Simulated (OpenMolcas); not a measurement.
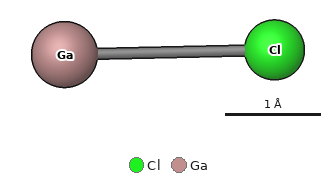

Figure 1. The structure as given in the input (ball-and-stick view, seen at a tilt). Sticks mark near contacts. Bond lengths as drawn: Cl–Ga 2.22 Å.

## Geometry relaxation, with input and output: GaCl (part 1 of 5)

- system: GaCl, SMILES [Cl][Ga]
- method: HF/3-21G, RHF (OpenMolcas 26.06)

The geometry comes from this level: PBE0-D4/def2-TZVP.

Input file:
```
* ClGa Hartree-Fock
>>> EXPORT MOLCAS_PRINT=2

&GATEWAY
  BasLib=$CurrDir
  Coord
  2
  angstrom
  Cl       0.000000       0.000000      -0.023560
  Ga       0.000000       0.000000       2.192160
  Basis=3-21G
  Group=NoSym
>>> EXPORT MOLCAS_MAXITER=50
>>> Do While

&SEWARD

&SCF
  PrOrbitals=0

&SLAPAF
>>> EndDo
>>> COPY $Project.Opt.xyz $CurrDir/final.xyz
>>> COPY $Project.slapaf.h5 $CurrDir/final.slapaf.h5

&MCKINLEY

&MCLR
  Thermochemistry
  1
  1.0
  298.15
  End of PT
```

Run on 1 thread of AMD EPYC (Zen 3), 192 GiB of memory available, shared host.

Launch command:
```bash
export MOLCAS_MEM=1860
pymolcas mol.inp > mol.log
```

Log:
```
--- Start Module: gateway ---

                                              &GATEWAY

                       available to each process: 1.9 GB of memory, 1 thread

 Basis Set     1 Label: CL.3-21G
 Basis set is read from library:.
 basistype.tbl is not found

 Basis Set     2 Label: GA.3-21G
 Basis set is read from library:.
 basistype.tbl is not found

++    Symmetry information:
      ---------------------

                    Character Table for C1

                             E
                    a        1  x, y, xy, Rz, z, xz, Ry, yz, Rx, I
--

++    Basis set information:
      ----------------------

      Basis set label: CL.3-21G.........

      Electronic valence basis set:
      ------------------
      Associated Effective Charge  17.000000 au
      Associated Actual Charge     17.000000 au
      Nuclear Model: Point charge

      Shell  nPrim  nBasis  Cartesian Spherical Contaminant
         s       9       4        X
         p       6       3        X

      Basis set label: GA.3-21G.........

      Electronic valence basis set:
      ------------------
      Associated Effective Charge  31.000000 au
      Associated Actual Charge     31.000000 au
      Nuclear Model: Point charge

      Shell  nPrim  nBasis  Cartesian Spherical Contaminant
         s      12       5        X
         p       9       4        X
         d       3       1                 X
--

++    Molecular structure info:
      -------------------------

                    ************************************************
                    **** Cartesian Coordinates / bohr, angstrom ****
                    ************************************************

     Center  Label                x              y              z                     x              y              z
        1      CL1              0.000000       0.000000      -0.044522              0.000000       0.000000      -0.023560
        2      GA2              0.000000       0.000000       4.142582              0.000000       0.000000       2.192160
--

            Nuclear Potential Energy            125.86264959 au

--- Stop Module: gateway /rc=_RC_ALL_IS_WELL_ ---

>>> EXPORT MOLCAS_MAXITER = 50

--- Start Module: seward ---

                                              &SEWARD

                       available to each process: 1.9 GB of memory, 1 thread

               SEWARD will generate:
                  Multipole Moment integrals up to order  2
                  Kinetic Energy integrals
                  Nuclear Attraction integrals (point charge)
                  One-Electron Hamiltonian integrals
                  Velocity integrals
                  Orbital angular momentum around (  0.0000   0.0000   2.7333 )
                  Velocity quadrupole around (  0.0000   0.0000   2.7333 )
                  Two-Electron Repulsion integrals

                   Integrals are discarded if absolute value <: 1.00E-14
                   Integral cutoff threshold is set to       <: 1.00E-16

            Nuclear Potential Energy            125.86264959 au

      Basis set specifications :
      Symmetry species         a
      Basis functions           35

--- Stop Module: seward /rc=_RC_ALL_IS_WELL_ ---
--- Module seward spent 1 second ---

--- Start Module: scf ---

                                                &SCF

                       available to each process: 1.9 GB of memory, 1 thread

++    Input section:
      --------------

      Header of the integral files:

      Cartesian coordinates in angstrom:
      -----------------------------------------------------
      No.  Label        X            Y            Z
      -----------------------------------------------------
       1   CL1        0.00000000   0.00000000  -0.02356000
       2   GA2        0.00000000   0.00000000   2.19216000
      -----------------------------------------------------
      Nuclear repulsion energy =  125.86264959
--

++    Orbital specifications:
      -----------------------

      Symmetry species               1
                                     a
      Frozen orbitals                0
      Occupied orbitals             24
      Secondary orbitals            11
      Deleted orbitals               0
      Total number of orbitals      35
      Number of basis functions     35
--

      Molecular charge                           0.000

++    Optimization specifications:
      ----------------------------

      SCF Algorithm: Conventional
      Minimized density differences are used
      Number of density matrices in core                 5
      Maximum number of NDDO SCF iterations            400
      Maximum number of HF SCF iterations              400
      Threshold for SCF energy change             1.00E-09
      Threshold for density matrix                1.00E-04
      Threshold for Fock matrix                   1.50E-04
      Threshold for linear dependence             1.00E-09
      Threshold at which DIIS is turned on        1.50E-01
      Maximum depth in the DIIS procedure                5
      Maximum depth in the BFGS Hessian update          30
      Threshold at which QNR/C2DIIS is turned on  7.50E-02
      Threshold for Norm(delta) (QNR/C2DIIS)      1.00E-03
      All orbitals punched on: SCFORB
--

      Input vectors read from INPORB
      Orbital file label: *Guess orbitals

++ Convergence information
                                   SCF        iterations: Energy and convergence statistics

Iter     Tot. SCF        One-elec.       Two-elec.     Energy      Max Dij or  Max Fij      DNorm      TNorm      AccCon     Time
         Energy          Energy          Energy        Change      Delta Norm                                                in Sec.

 The total and one-electron energies are shifted by a value of      2000. a.u.

   1  -371.150272961 -1562.908405231  1065.895482677   0.00E+00    1.49E-01*   2.55E-01*    1.11E+01   2.62E+02   None         0.
   2  -371.198727365 -1559.638195946  1062.576818988  -4.85E-02*   4.09E-02*   1.26E-02*    1.19E+00   2.62E+02   EDIIS        0.
   3  -371.201280473 -1559.938276635  1062.874346569  -2.55E-03*   1.85E-02*   4.38E-03*    2.03E-01   2.62E+02   c2DIIS       0.
   4  -371.201619664 -1559.700512543  1062.636243286  -3.39E-04*   5.52E-03*   1.80E-03*    5.71E-02   2.62E+02   QNRc2DIIS    0.
   5  -371.201667601 -1559.727659289  1062.663342095  -4.79E-05*   3.15E-03*   7.04E-04*    5.41E-03   2.62E+02   QNRc2DIIS    0.
   6  -371.201676617 -1559.700332866  1062.636006656  -9.02E-06*   3.18E-04    8.05E-05     1.17E-03   2.62E+02   QNRc2DIIS    0.
   7  -371.201676797 -1559.701896464  1062.637570074  -1.80E-07*   2.09E-04    3.50E-05     2.69E-04   2.62E+02   QNRc2DIIS    0.
   8  -371.201676829 -1559.702513031  1062.638186609  -3.26E-08*   1.26E-05    3.18E-06     9.55E-05   2.62E+02   QNRc2DIIS    0.
   9  -371.201676829 -1559.702476190  1062.638149767  -1.72E-10    8.52E-07    2.44E-07     6.35E-05   2.62E+02   QNRc2DIIS    0.

       Convergence after   9 Iterations
--

 *****************************************************************************************************************************
 *                                             SCF/KS-DFT Program, Final results                                             *
 *                                                       Final Results                                                       *
 *****************************************************************************************************************************

::    Total SCF energy                              -2371.2016768293
      One-electron energy                           -3559.7024761897
      Two-electron energy                            1062.6381497672
      Nuclear repulsion energy                        125.8626495932
      Kinetic energy (interpolated)                  2372.5821095564
      Virial theorem                                    0.9994181728
      Total spin, S(S+1)                                0.0000000000
      Total spin, S                                     0.0000000000
      Max non-diagonal density matrix element           0.0000012148
      Max non-diagonal Fock matrix element              0.0000000641

      No orbitals printed

++    Molecular charges:
      ------------------

      Mulliken charges per centre
      ---------------------------

                CL1     GA2
      Total   17.5848 30.4152

      N-E     -0.5848  0.5848

      Total electronic charge=   48.000000

      Total            charge=   -0.000000
--

++    Molecular properties:
      ---------------------

      Charge (e):
                      =   -0.0000
      Dipole Moment (debye):
      Origin of the operator (angstrom)=    0.0000    0.0000    1.4464
                   X=  2.3042E-15               Y=  1.0946E-15               Z=  3.3099E+00           Total=  3.3099E+00
      Quadrupole Moment (debye*angstrom):
      Origin of the operator (angstrom)=    0.0000    0.0000    1.4464
                  XX= -2.7931E+01              XY= -1.6635E-15              XZ= -7.9426E-16              YY= -2.7931E+01
                  YZ=  7.5898E-16              ZZ= -3.7734E+01
      In traceless form (debye*angstrom)
                  XX=  4.9013E+00              XY= -2.4953E-15              XZ= -1.1914E-15              YY=  4.9013E+00
                  YZ=  1.1385E-15              ZZ= -9.8025E+00
--

--- Stop Module: scf /rc=_RC_ALL_IS_WELL_ ---

--- Start Module: slapaf ---

                                              &SLAPAF

                       available to each process: 1.9 GB of memory, 1 thread

--- Stop Module: slapaf /rc=_RC_INVOKED_OTHER_MODULE_ ---

--- Start Module: alaska ---

                                              &ALASKA

                       available to each process: 1.9 GB of memory, 1 thread

                     Threshold for contributions to the gradient: 1.000E-07

                    ********************************************
                    * Symmetry Adapted Cartesian Displacements *
                    ********************************************

           Irreducible representation : a
           Basis function(s) of irrep: x, y, xy, Rz, z, xz, Ry, yz, Rx, I

 Basis Label        Type   Center Phase
   1   CL1          x         1     1
   2   CL1          y         1     1
   3   CL1          z         1     1
   4   GA2          x         2     1
   5   GA2          y         2     1
   6   GA2          z         2     1

                     No automatic utilization of translational and rotational invariance of the energy is employed.

 Conventional ERI gradients!

 **************************************************
 *              Molecular gradients               *
 **************************************************

  Irreducible representation: a
 ------------------------------------------------------------------------------------------
                              X                       Y                       Z
 ------------------------------------------------------------------------------------------
  CL1              -1.80428213933933E-16    2.78726085154282E-16    2.33191471428285E-02
  GA2               1.80428213933933E-16   -2.78726085154282E-16   -2.33191471428214E-02
 ------------------------------------------------------------------------------------------

--- Stop Module: alaska /rc=_RC_ALL_IS_WELL_ ---

--- Start Module: slapaf ---

                                              &SLAPAF

                       available to each process: 1.9 GB of memory, 1 thread

++       Slapaf input parameters:
         ------------------------

 Maximum number of iterations:                50
 Convergence test a la Schlegel.
 Convergence criterion on gradient/para.<=: 3.0E-04
 Convergence criterion on step/parameter<=: 3.0E-04
 Convergence criterion on energy change <=: 0.0E+00
 Parameters for step-restricted optimization
 Maximum step length (initial seed):       3.00E-01

 -RFO activated with parameters:
   Maximum number of data points used in RFO:      5
 Line search is performed

 -Optimization for minimum.
  Optimization method: RS-RFO.

 -Initial Hessian guessed by Hessian Model Function (HMF).
  HMF augmented with weak interactions.

 -Hessian update method: Broyden-Fletcher-Goldfarb-Shanno
  Maximum number of points in Hessian update:  5

 -Relaxation will be done on non-redundant internal coordinates, based on
  force constant weighted redundant internal coordinates.

--

 ******************************************
 * Statistics of the internal coordinates *
 ******************************************
 Translations and Rotations:         0
 Bonds                     :         1
 Angles                    :         0
 Torsions                  :         0
 Out-of-plane angles       :         0

**********************************************************************************************************************
*                                    Energy Statistics for Geometry Optimization                                     *
**********************************************************************************************************************
                       Energy     Grad      Grad              Step                 Estimated   Geom       Hessian
Iter      Energy       Change     Norm      Max    Element    Max     Element     Final Energy Update Update   Index
  1  -2371.20167683  0.00000000 0.032978  0.023319 nrc001   0.065883  nrc001    -2371.20244500 RS-RFO  None      0

       +----------------------------------+----------------------------------+
       +    Cartesian Displacements       +    Gradient in internals         +
       +  Value      Threshold Converged? +  Value      Threshold Converged? +
 +-----+----------------------------------+----------------------------------+
 + RMS + 3.2942E-02  1.2000E-03     No    + 3.2978E-02  3.0000E-04     No    +
 +-----+----------------------------------+----------------------------------+
 + Max + 3.2942E-02  1.8000E-03     No    + 2.3319E-02  4.5000E-04     No    +
 +-----+----------------------------------+----------------------------------+

 Convergence not reached yet!
```

The OpenMolcas run behind this (2 atoms in its input) needed 13 s of wall time on one thread of AMD EPYC 7R43 (Zen 3). The machine was shared, so the time is rough.
